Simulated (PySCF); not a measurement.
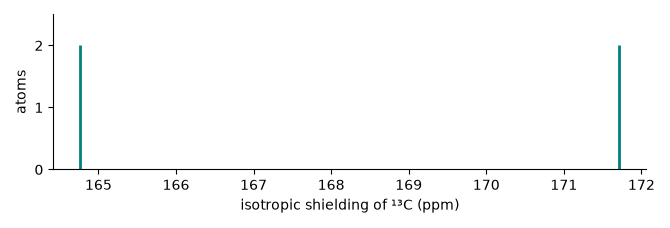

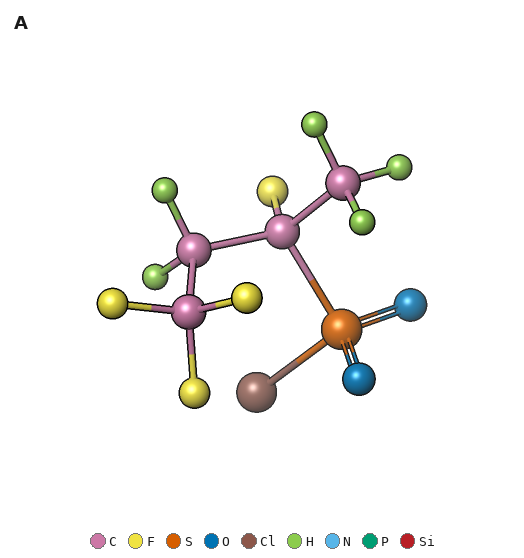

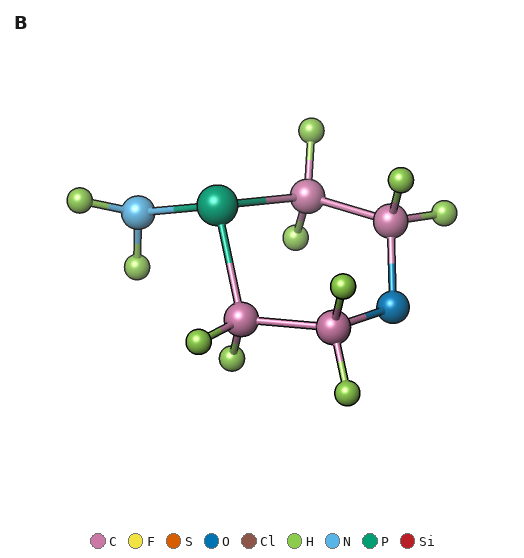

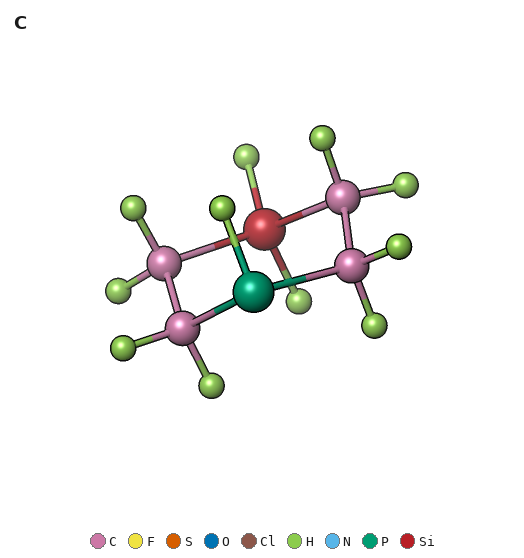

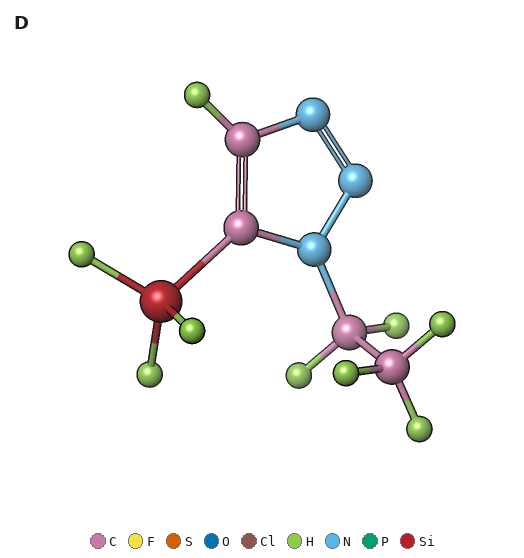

The sticks are computed shieldings of one of the molecules, for one fixed geometry (GFN2-xTB) with near-equal lines merged to their mean. Low shielding means a high chemical shift. Method: GIAO PBE0/pcSseg-1 NMR shielding, non-relativistic, gas phase (PySCF 2.14.0).

> Which molecule gives this pattern?

C, `C1CPCC[SiH2]1`. Its 4 C atoms give lines at 164.8 (2 atoms), 171.7 (2 atoms) ppm.

The geometry is semi-empirical. Around P, Si such bond lengths and angles can be off by a tenth of an ångström or more and by several degrees, and values that hang on the shape move with them.

Cost: 4 timed runs behind this (PBE0/pcSseg-1 NMR shielding; inputs of 17 atoms) took 57 s to 2.8 min of wall time each, on one thread (processor not recorded).
